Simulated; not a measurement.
**Molecular dynamics of AlNH$_{4}$Cl$_{2}$ (part 1 of 3)**

System: AlNH$_{4}$Cl$_{2}$.
Method: RKS B3LYP-D4/6-31G*.

It belongs to a series of runs on one base structure; here: dynamics from the highest image of the converged band.

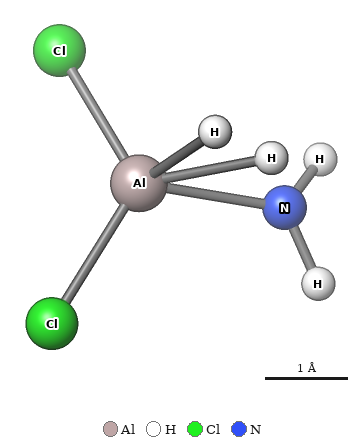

Fig. 1: The starting structure (ball-and-stick view, seen at a tilt). Sticks mark near contacts. Bond lengths as drawn: Al–Cl 2.11 Å, Al–H 1.80 to 1.81 Å, Al–N 1.88 Å and H–N 1.02 Å.

The input
```yaml
crystal:
  periodic: [false, false, false]
  atoms:
    - { symbol: Al, position_ang: [0.05767, -0.418913, -0.067467] }
    - { symbol: H, position_ang: [-0.159298, 0.076138, 1.645863] }
    - { symbol: Cl, position_ang: [1.932432, 0.27785, -0.732212] }
    - { symbol: Cl, position_ang: [-1.713709, 0.021436, -1.118966] }
    - { symbol: "N", position_ang: [0.084279, -2.074143, 0.823082] }
    - { symbol: H, position_ang: [-0.697135, -2.724294, 0.780831] }
    - { symbol: H, position_ang: [0.954305, -2.585543, 0.954302] }
    - { symbol: H, position_ang: [-0.090545, -0.918632, 1.667267] }
basis:
  gaussian: { orbitals: "6-31G*" }
hamiltonian:
  xc: b3lyp
  dispersion: d4
md:
  timestep: 0.5
  n_steps: 200
  ensemble: nve
  temperature: 100.0
  initial_velocities: maxwell_boltzmann
  seed: 5451
```

Run on 1 thread of AMD EPYC (Zen 5), 32 GiB of memory available, shared host.

Command:
```bash
dft run input.yaml --threads 1 --pin off --max-ram 2048MiB --backend cpu --events-out ev --progress --plain --runs-dir out
```

Log
```
Engine: dft, x86_64-unknown-linux-gnu
Functional definition: B3LYP
  parameter a0 = 0.2
  parameter ax = 0.72
  parameter ac = 0.81
  exchange = (1 - a0 - ax)*slater_x + ax*b88_x + a0*exact_x
  correlation = (1 - ac)*vwn_rpa_c + ac*lyp_c
847 factors; integrals over basis functions are off by at most 5.3e-4 eV
mean field evaluation 1: about -33194.7128 eV, gradient 5.5e1 eV
mean field evaluation 2: about -33183.5936 eV, gradient 8.5e1 eV
mean field evaluation 4: about -33200.7216 eV, gradient 3.1e0 eV
mean field evaluation 8: about -33200.7597 eV, gradient 2.3e-2 eV
mean field -33200.75968796 eV, -1220.1054142492 hartree, gradient 2.9e-5 eV, S^2 0.000000; 0 other end points of the search recorded, 0 dependent functions left out
the calculation of the forces begins
reference -33200.75994256 eV, -1220.1054236058 hartree; 29, 29 occupied and 51, 51 virtual orbitals, 847 factors
md step     0: t =     0.00 fs  T =   100.0 K  F+E_penalty+E_count = -33201.06006165 eV  E_kin = 0.077556 eV  conserved = -33200.98250565 eV  (24 SCF iters)
these checks for a lower state are left out or cut short: starts, cluster_reference, orbital_swaps, neighbouring_geometries, increment
847 factors; integrals over basis functions are off by at most 5.2e-4 eV
mean field evaluation 16: about -33200.7577 eV, gradient 4.0e-1 eV
mean field -33200.75836379 eV, -1220.1053655870 hartree, gradient 1.6e-5 eV, S^2 0.000000; 0 other end points of the search recorded, 0 dependent functions left out
the calculation of the forces begins
reference -33200.75861843 eV, -1220.1053749450 hartree; 29, 29 occupied and 51, 51 virtual orbitals, 847 factors
md step     1: t =     0.50 fs  T =    98.1 K  F+E_penalty+E_count = -33201.05856550 eV  E_kin = 0.076090 eV  conserved = -33200.98247540 eV  (23 SCF iters)
[... from here on the SCF iterations and repeated set-up lines of each step are left out, up to the last step ...]
md step     2: t =     1.00 fs  T =    93.4 K  F+E_penalty+E_count = -33201.05478825 eV  E_kin = 0.072400 eV  conserved = -33200.98238828 eV  (23 SCF iters)
md step     3: t =     1.50 fs  T =    87.4 K  F+E_penalty+E_count = -33201.05009885 eV  E_kin = 0.067817 eV  conserved = -33200.98228156 eV  (23 SCF iters)
md step     4: t =     2.00 fs  T =    82.5 K  F+E_penalty+E_count = -33201.04616025 eV  E_kin = 0.063956 eV  conserved = -33200.98220406 eV  (23 SCF iters)
md step     5: t =     2.50 fs  T =    79.9 K  F+E_penalty+E_count = -33201.04417995 eV  E_kin = 0.061989 eV  conserved = -33200.98219053 eV  (23 SCF iters)
md step     6: t =     3.00 fs  T =    80.1 K  F+E_penalty+E_count = -33201.04437731 eV  E_kin = 0.062135 eV  conserved = -33200.98224210 eV  (23 SCF iters)
md step     7: t =     3.50 fs  T =    82.0 K  F+E_penalty+E_count = -33201.04596017 eV  E_kin = 0.063633 eV  conserved = -33200.98232750 eV  (23 SCF iters)
md step     8: t =     4.00 fs  T =    84.1 K  F+E_penalty+E_count = -33201.04760704 eV  E_kin = 0.065207 eV  conserved = -33200.98240037 eV  (23 SCF iters)
md step     9: t =     4.50 fs  T =    84.8 K  F+E_penalty+E_count = -33201.04817567 eV  E_kin = 0.065751 eV  conserved = -33200.98242515 eV  (23 SCF iters)
md step    10: t =     5.00 fs  T =    83.6 K  F+E_penalty+E_count = -33201.04726249 eV  E_kin = 0.064871 eV  conserved = -33200.98239104 eV  (23 SCF iters)
md step    11: t =     5.50 fs  T =    81.3 K  F+E_penalty+E_count = -33201.04537873 eV  E_kin = 0.063065 eV  conserved = -33200.98231394 eV  (23 SCF iters)
md step    12: t =     6.00 fs  T =    79.3 K  F+E_penalty+E_count = -33201.04371344 eV  E_kin = 0.061487 eV  conserved = -33200.98222665 eV  (23 SCF iters)
md step    13: t =     6.50 fs  T =    79.2 K  F+E_penalty+E_count = -33201.04362518 eV  E_kin = 0.061460 eV  conserved = -33200.98216474 eV  (23 SCF iters)
md step    14: t =     7.00 fs  T =    82.4 K  F+E_penalty+E_count = -33201.04608115 eV  E_kin = 0.063928 eV  conserved = -33200.98215359 eV  (23 SCF iters)
md step    15: t =     7.50 fs  T =    89.0 K  F+E_penalty+E_count = -33201.05126025 eV  E_kin = 0.069062 eV  conserved = -33200.98219821 eV  (24 SCF iters)
md step    16: t =     8.00 fs  T =    98.2 K  F+E_penalty+E_count = -33201.05847515 eV  E_kin = 0.076194 eV  conserved = -33200.98228115 eV  (23 SCF iters)
md step    17: t =     8.50 fs  T =   108.4 K  F+E_penalty+E_count = -33201.06644925 eV  E_kin = 0.084081 eV  conserved = -33200.98236838 eV  (23 SCF iters)
md step    18: t =     9.00 fs  T =   117.9 K  F+E_penalty+E_count = -33201.07385213 eV  E_kin = 0.091430 eV  conserved = -33200.98242175 eV  (28 SCF iters)
md step    19: t =     9.50 fs  T =   125.7 K  F+E_penalty+E_count = -33201.07989283 eV  E_kin = 0.097477 eV  conserved = -33200.98241537 eV  (28 SCF iters)
md step    20: t =    10.00 fs  T =   132.0 K  F+E_penalty+E_count = -33201.08472269 eV  E_kin = 0.102375 eV  conserved = -33200.98234773 eV  (26 SCF iters)
md step    21: t =    10.50 fs  T =   138.2 K  F+E_penalty+E_count = -33201.08944940 eV  E_kin = 0.107203 eV  conserved = -33200.98224643 eV  (27 SCF iters)
md step    22: t =    11.00 fs  T =   146.4 K  F+E_penalty+E_count = -33201.09570222 eV  E_kin = 0.113543 eV  conserved = -33200.98215925 eV  (28 SCF iters)
md step    23: t =    11.50 fs  T =   158.3 K  F+E_penalty+E_count = -33201.10490526 eV  E_kin = 0.122778 eV  conserved = -33200.98212732 eV  (28 SCF iters)
md step    24: t =    12.00 fs  T =   174.7 K  F+E_penalty+E_count = -33201.11762676 eV  E_kin = 0.135461 eV  conserved = -33200.98216613 eV  (28 SCF iters)
md step    25: t =    12.50 fs  T =   194.8 K  F+E_penalty+E_count = -33201.13335066 eV  E_kin = 0.151097 eV  conserved = -33200.98225327 eV  (27 SCF iters)
md step    26: t =    13.00 fs  T =   217.2 K  F+E_penalty+E_count = -33201.15081326 eV  E_kin = 0.168470 eV  conserved = -33200.98234304 eV  (27 SCF iters)
md step    27: t =    13.50 fs  T =   240.2 K  F+E_penalty+E_count = -33201.16869751 eV  E_kin = 0.186305 eV  conserved = -33200.98239217 eV  (27 SCF iters)
md step    28: t =    14.00 fs  T =   262.9 K  F+E_penalty+E_count = -33201.18629530 eV  E_kin = 0.203914 eV  conserved = -33200.98238173 eV  (27 SCF iters, 3 dispersion substeps)
md step    29: t =    14.50 fs  T =   285.6 K  F+E_penalty+E_count = -33201.20380564 eV  E_kin = 0.221482 eV  conserved = -33200.98232326 eV  (27 SCF iters, 3 dispersion substeps)
md step    30: t =    15.00 fs  T =   309.3 K  F+E_penalty+E_count = -33201.22216395 eV  E_kin = 0.239915 eV  conserved = -33200.98224941 eV  (27 SCF iters, 3 dispersion substeps)
md step    31: t =    15.50 fs  T =   335.7 K  F+E_penalty+E_count = -33201.24253122 eV  E_kin = 0.260332 eV  conserved = -33200.98219920 eV  (27 SCF iters, 3 dispersion substeps)
md step    32: t =    16.00 fs  T =   365.5 K  F+E_penalty+E_count = -33201.26569254 eV  E_kin = 0.283493 eV  conserved = -33200.98219959 eV  (27 SCF iters, 3 dispersion substeps)
md step    33: t =    16.50 fs  T =   398.9 K  F+E_penalty+E_count = -33201.29163384 eV  E_kin = 0.309378 eV  conserved = -33200.98225587 eV  (23 SCF iters, 3 dispersion substeps)
md step    34: t =    17.00 fs  T =   434.7 K  F+E_penalty+E_count = -33201.31946166 eV  E_kin = 0.337112 eV  conserved = -33200.98234991 eV  (27 SCF iters, 3 dispersion substeps)
md step    35: t =    17.50 fs  T =   470.9 K  F+E_penalty+E_count = -33201.34768863 eV  E_kin = 0.365240 eV  conserved = -33200.98244830 eV  (27 SCF iters, 3 dispersion substeps)
md step    36: t =    18.00 fs  T =   505.8 K  F+E_penalty+E_count = -33201.37476234 eV  E_kin = 0.392248 eV  conserved = -33200.98251484 eV  (27 SCF iters, 3 dispersion substeps)
md step    37: t =    18.50 fs  T =   537.8 K  F+E_penalty+E_count = -33201.39963313 eV  E_kin = 0.417108 eV  conserved = -33200.98252523 eV  (27 SCF iters, 3 dispersion substeps)
md step    38: t =    19.00 fs  T =   566.9 K  F+E_penalty+E_count = -33201.42213674 eV  E_kin = 0.439660 eV  conserved = -33200.98247712 eV  (27 SCF iters, 3 dispersion substeps)
md step    39: t =    19.50 fs  T =   593.9 K  F+E_penalty+E_count = -33201.44302405 eV  E_kin = 0.460629 eV  conserved = -33200.98239483 eV  (27 SCF iters, 3 dispersion substeps)
md step    40: t =    20.00 fs  T =   620.5 K  F+E_penalty+E_count = -33201.46357926 eV  E_kin = 0.481258 eV  conserved = -33200.98232138 eV  (26 SCF iters, 3 dispersion substeps)
md step    41: t =    20.50 fs  T =   648.1 K  F+E_penalty+E_count = -33201.48495521 eV  E_kin = 0.502657 eV  conserved = -33200.98229830 eV  (27 SCF iters, 3 dispersion substeps)
md step    42: t =    21.00 fs  T =   677.2 K  F+E_penalty+E_count = -33201.50753914 eV  E_kin = 0.525198 eV  conserved = -33200.98234118 eV  (27 SCF iters, 3 dispersion substeps)
md step    43: t =    21.50 fs  T =   707.0 K  F+E_penalty+E_count = -33201.53071240 eV  E_kin = 0.548284 eV  conserved = -33200.98242846 eV  (27 SCF iters, 3 dispersion substeps)
md step    44: t =    22.00 fs  T =   735.8 K  F+E_penalty+E_count = -33201.55316524 eV  E_kin = 0.570651 eV  conserved = -33200.98251414 eV  (27 SCF iters, 3 dispersion substeps)
md step    45: t =    22.50 fs  T =   762.1 K  F+E_penalty+E_count = -33201.57357508 eV  E_kin = 0.591016 eV  conserved = -33200.98255889 eV  (27 SCF iters, 3 dispersion substeps)
md step    46: t =    23.00 fs  T =   784.8 K  F+E_penalty+E_count = -33201.59121059 eV  E_kin = 0.608661 eV  conserved = -33200.98254909 eV  (27 SCF iters, 3 dispersion substeps)
md step    47: t =    23.50 fs  T =   804.1 K  F+E_penalty+E_count = -33201.60613930 eV  E_kin = 0.623638 eV  conserved = -33200.98250120 eV  (27 SCF iters, 3 dispersion substeps)
md step    48: t =    24.00 fs  T =   820.8 K  F+E_penalty+E_count = -33201.61901453 eV  E_kin = 0.636573 eV  conserved = -33200.98244180 eV  (23 SCF iters, 3 dispersion substeps)
md step    49: t =    24.50 fs  T =   835.9 K  F+E_penalty+E_count = -33201.63069466 eV  E_kin = 0.648303 eV  conserved = -33200.98239158 eV  (23 SCF iters, 3 dispersion substeps)
md step    50: t =    25.00 fs  T =   850.4 K  F+E_penalty+E_count = -33201.64192421 eV  E_kin = 0.659562 eV  conserved = -33200.98236238 eV  (23 SCF iters, 3 dispersion substeps)
md step    51: t =    25.50 fs  T =   864.9 K  F+E_penalty+E_count = -33201.65313902 eV  E_kin = 0.670779 eV  conserved = -33200.98236041 eV  (23 SCF iters, 3 dispersion substeps)
md step    52: t =    26.00 fs  T =   879.3 K  F+E_penalty+E_count = -33201.66435890 eV  E_kin = 0.681972 eV  conserved = -33200.98238734 eV  (23 SCF iters, 3 dispersion substeps)
md step    53: t =    26.50 fs  T =   893.2 K  F+E_penalty+E_count = -33201.67516064 eV  E_kin = 0.692724 eV  conserved = -33200.98243673 eV  (23 SCF iters, 3 dispersion substeps)
md step    54: t =    27.00 fs  T =   905.5 K  F+E_penalty+E_count = -33201.68478062 eV  E_kin = 0.702289 eV  conserved = -33200.98249196 eV  (23 SCF iters, 3 dispersion substeps)
md step    55: t =    27.50 fs  T =   915.3 K  F+E_penalty+E_count = -33201.69237518 eV  E_kin = 0.709845 eV  conserved = -33200.98253013 eV  (23 SCF iters, 3 dispersion substeps)
md step    56: t =    28.00 fs  T =   921.7 K  F+E_penalty+E_count = -33201.69738012 eV  E_kin = 0.714851 eV  conserved = -33200.98252953 eV  (23 SCF iters, 3 dispersion substeps)
md step    57: t =    28.50 fs  T =   924.9 K  F+E_penalty+E_count = -33201.69983592 eV  E_kin = 0.717354 eV  conserved = -33200.98248203 eV  (23 SCF iters, 3 dispersion substeps)
md step    58: t =    29.00 fs  T =   925.9 K  F+E_penalty+E_count = -33201.70050740 eV  E_kin = 0.718108 eV  conserved = -33200.98239942 eV  (23 SCF iters, 3 dispersion substeps)
md step    59: t =    29.50 fs  T =   926.3 K  F+E_penalty+E_count = -33201.70069090 eV  E_kin = 0.718378 eV  conserved = -33200.98231286 eV  (23 SCF iters, 3 dispersion substeps)
md step    60: t =    30.00 fs  T =   927.7 K  F+E_penalty+E_count = -33201.70172570 eV  E_kin = 0.719464 eV  conserved = -33200.98226149 eV  (24 SCF iters, 3 dispersion substeps)
md step    61: t =    30.50 fs  T =   931.1 K  F+E_penalty+E_count = -33201.70439384 eV  E_kin = 0.722121 eV  conserved = -33200.98227267 eV  (23 SCF iters, 3 dispersion substeps)
md step    62: t =    31.00 fs  T =   936.3 K  F+E_penalty+E_count = -33201.70850606 eV  E_kin = 0.726161 eV  conserved = -33200.98234460 eV  (26 SCF iters, 3 dispersion substeps)
md step    63: t =    31.50 fs  T =   941.9 K  F+E_penalty+E_count = -33201.71293710 eV  E_kin = 0.730495 eV  conserved = -33200.98244180 eV  (23 SCF iters, 3 dispersion substeps)
md step    64: t =    32.00 fs  T =   946.0 K  F+E_penalty+E_count = -33201.71617872 eV  E_kin = 0.733669 eV  conserved = -33200.98250980 eV  (23 SCF iters, 3 dispersion substeps)
md step    65: t =    32.50 fs  T =   947.3 K  F+E_penalty+E_count = -33201.71717706 eV  E_kin = 0.734672 eV  conserved = -33200.98250501 eV  (24 SCF iters, 3 dispersion substeps)
md step    66: t =    33.00 fs  T =   945.9 K  F+E_penalty+E_count = -33201.71599775 eV  E_kin = 0.733575 eV  conserved = -33200.98242241 eV  (23 SCF iters, 3 dispersion substeps)
md step    67: t =    33.50 fs  T =   943.3 K  F+E_penalty+E_count = -33201.71391496 eV  E_kin = 0.731618 eV  conserved = -33200.98229713 eV  (23 SCF iters, 3 dispersion substeps)
md step    68: t =    34.00 fs  T =   942.1 K  F+E_penalty+E_count = -33201.71286657 eV  E_kin = 0.730679 eV  conserved = -33200.98218724 eV  (23 SCF iters, 3 dispersion substeps)
md step    69: t =    34.50 fs  T =   944.4 K  F+E_penalty+E_count = -33201.71456011 eV  E_kin = 0.732417 eV  conserved = -33200.98214282 eV  (23 SCF iters, 3 dispersion substeps)
md step    70: t =    35.00 fs  T =   950.9 K  F+E_penalty+E_count = -33201.71968821 eV  E_kin = 0.737505 eV  conserved = -33200.98218294 eV  (23 SCF iters, 3 dispersion substeps)
md step    71: t =    35.50 fs  T =   961.0 K  F+E_penalty+E_count = -33201.72762040 eV  E_kin = 0.745330 eV  conserved = -33200.98229014 eV  (23 SCF iters, 3 dispersion substeps)
md step    72: t =    36.00 fs  T =   972.6 K  F+E_penalty+E_count = -33201.73669383 eV  E_kin = 0.754280 eV  conserved = -33200.98241389 eV  (23 SCF iters, 3 dispersion substeps)
md step    73: t =    36.50 fs  T =   983.2 K  F+E_penalty+E_count = -33201.74499427 eV  E_kin = 0.762500 eV  conserved = -33200.98249415 eV  (24 SCF iters, 3 dispersion substeps)
md step    74: t =    37.00 fs  T =   991.3 K  F+E_penalty+E_count = -33201.75128957 eV  E_kin = 0.768802 eV  conserved = -33200.98248723 eV  (23 SCF iters, 3 dispersion substeps)
md step    75: t =    37.50 fs  T =   997.1 K  F+E_penalty+E_count = -33201.75569046 eV  E_kin = 0.773297 eV  conserved = -33200.98239373 eV  (23 SCF iters, 3 dispersion substeps)
md step    76: t =    38.00 fs  T =  1002.3 K  F+E_penalty+E_count = -33201.75964362 eV  E_kin = 0.777382 eV  conserved = -33200.98226207 eV  (23 SCF iters, 3 dispersion substeps)
md step    77: t =    38.50 fs  T =  1009.6 K  F+E_penalty+E_count = -33201.76517077 eV  E_kin = 0.783003 eV  conserved = -33200.98216822 eV  (23 SCF iters, 3 dispersion substeps)
md step    78: t =    39.00 fs  T =  1020.6 K  F+E_penalty+E_count = -33201.77370401 eV  E_kin = 0.791534 eV  conserved = -33200.98216996 eV  (22 SCF iters, 3 dispersion substeps)
md step    79: t =    39.50 fs  T =  1035.3 K  F+E_penalty+E_count = -33201.78521043 eV  E_kin = 0.802942 eV  conserved = -33200.98226890 eV  (22 SCF iters, 3 dispersion substeps)
md step    80: t =    40.00 fs  T =  1051.8 K  F+E_penalty+E_count = -33201.79816676 eV  E_kin = 0.815755 eV  conserved = -33200.98241137 eV  (22 SCF iters, 3 dispersion substeps)
md step    81: t =    40.50 fs  T =  1067.4 K  F+E_penalty+E_count = -33201.81037686 eV  E_kin = 0.827853 eV  conserved = -33200.98252412 eV  (28 SCF iters, 3 dispersion substeps)
md step    82: t =    41.00 fs  T =  1079.9 K  F+E_penalty+E_count = -33201.82008804 eV  E_kin = 0.837530 eV  conserved = -33200.98255822 eV  (28 SCF iters, 3 dispersion substeps)
md step    83: t =    41.50 fs  T =  1088.6 K  F+E_penalty+E_count = -33201.82675063 eV  E_kin = 0.844240 eV  conserved = -33200.98251034 eV  (28 SCF iters, 3 dispersion substeps)
md step    84: t =    42.00 fs  T =  1094.3 K  F+E_penalty+E_count = -33201.83108259 eV  E_kin = 0.848666 eV  conserved = -33200.98241644 eV  (26 SCF iters, 3 dispersion substeps)
md step    85: t =    42.50 fs  T =  1098.8 K  F+E_penalty+E_count = -33201.83452005 eV  E_kin = 0.852191 eV  conserved = -33200.98232931 eV  (28 SCF iters, 3 dispersion substeps)
md step    86: t =    43.00 fs  T =  1103.9 K  F+E_penalty+E_count = -33201.83840405 eV  E_kin = 0.856112 eV  conserved = -33200.98229162 eV  (23 SCF iters, 3 dispersion substeps)
md step    87: t =    43.50 fs  T =  1110.2 K  F+E_penalty+E_count = -33201.84331842 eV  E_kin = 0.861001 eV  conserved = -33200.98231731 eV  (23 SCF iters, 3 dispersion substeps)
md step    88: t =    44.00 fs  T =  1117.2 K  F+E_penalty+E_count = -33201.84887218 eV  E_kin = 0.866485 eV  conserved = -33200.98238738 eV  (28 SCF iters, 3 dispersion substeps)
md step    89: t =    44.50 fs  T =  1123.7 K  F+E_penalty+E_count = -33201.85398577 eV  E_kin = 0.871522 eV  conserved = -33200.98246426 eV  (27 SCF iters, 3 dispersion substeps)
md step    90: t =    45.00 fs  T =  1128.2 K  F+E_penalty+E_count = -33201.85746958 eV  E_kin = 0.874956 eV  conserved = -33200.98251401 eV  (27 SCF iters, 3 dispersion substeps)
md step    91: t =    45.50 fs  T =  1129.5 K  F+E_penalty+E_count = -33201.85854509 eV  E_kin = 0.876021 eV  conserved = -33200.98252400 eV  (27 SCF iters, 3 dispersion substeps)
md step    92: t =    46.00 fs  T =  1127.6 K  F+E_penalty+E_count = -33201.85704940 eV  E_kin = 0.874548 eV  conserved = -33200.98250133 eV  (27 SCF iters, 3 dispersion substeps)
md step    93: t =    46.50 fs  T =  1122.9 K  F+E_penalty+E_count = -33201.85333957 eV  E_kin = 0.870881 eV  conserved = -33200.98245878 eV  (27 SCF iters, 3 dispersion substeps)
md step    94: t =    47.00 fs  T =  1116.2 K  F+E_penalty+E_count = -33201.84810055 eV  E_kin = 0.865696 eV  conserved = -33200.98240494 eV  (28 SCF iters, 3 dispersion substeps)
md step    95: t =    47.50 fs  T =  1108.7 K  F+E_penalty+E_count = -33201.84219232 eV  E_kin = 0.859842 eV  conserved = -33200.98235009 eV  (27 SCF iters, 3 dispersion substeps)
md step    96: t =    48.00 fs  T =  1101.3 K  F+E_penalty+E_count = -33201.83647218 eV  E_kin = 0.854160 eV  conserved = -33200.98231256 eV  (28 SCF iters, 3 dispersion substeps)
md step    97: t =    48.50 fs  T =  1095.0 K  F+E_penalty+E_count = -33201.83151357 eV  E_kin = 0.849203 eV  conserved = -33200.98231097 eV  (28 SCF iters, 3 dispersion substeps)
md step    98: t =    49.00 fs  T =  1089.5 K  F+E_penalty+E_count = -33201.82733080 eV  E_kin = 0.844982 eV  conserved = -33200.98234871 eV  (28 SCF iters, 3 dispersion substeps)
md step    99: t =    49.50 fs  T =  1084.3 K  F+E_penalty+E_count = -33201.82333398 eV  E_kin = 0.840927 eV  conserved = -33200.98240724 eV  (28 SCF iters, 3 dispersion substeps)
md step   100: t =    50.00 fs  T =  1078.1 K  F+E_penalty+E_count = -33201.81860805 eV  E_kin = 0.836152 eV  conserved = -33200.98245591 eV  (28 SCF iters, 3 dispersion substeps)
md step   101: t =    50.50 fs  T =  1070.1 K  F+E_penalty+E_count = -33201.81237580 eV  E_kin = 0.829906 eV  conserved = -33200.98246931 eV  (28 SCF iters, 3 dispersion substeps)
md step   102: t =    51.00 fs  T =  1059.8 K  F+E_penalty+E_count = -33201.80439813 eV  E_kin = 0.821961 eV  conserved = -33200.98243721 eV  (28 SCF iters, 3 dispersion substeps)
md step   103: t =    51.50 fs  T =  1048.0 K  F+E_penalty+E_count = -33201.79514511 eV  E_kin = 0.812778 eV  conserved = -33200.98236709 eV  (28 SCF iters, 3 dispersion substeps)
md step   104: t =    52.00 fs  T =  1035.9 K  F+E_penalty+E_count = -33201.78569225 eV  E_kin = 0.803412 eV  conserved = -33200.98228062 eV  (26 SCF iters, 3 dispersion substeps)
```

Time and hardware: the B3LYP-D4/6-31G* dynamics run behind this (8 atoms in its input) took 5.3 min (wall time) on one thread of AMD EPYC 9R45 (Zen 5). The machine was shared with other jobs. The program was a development build.
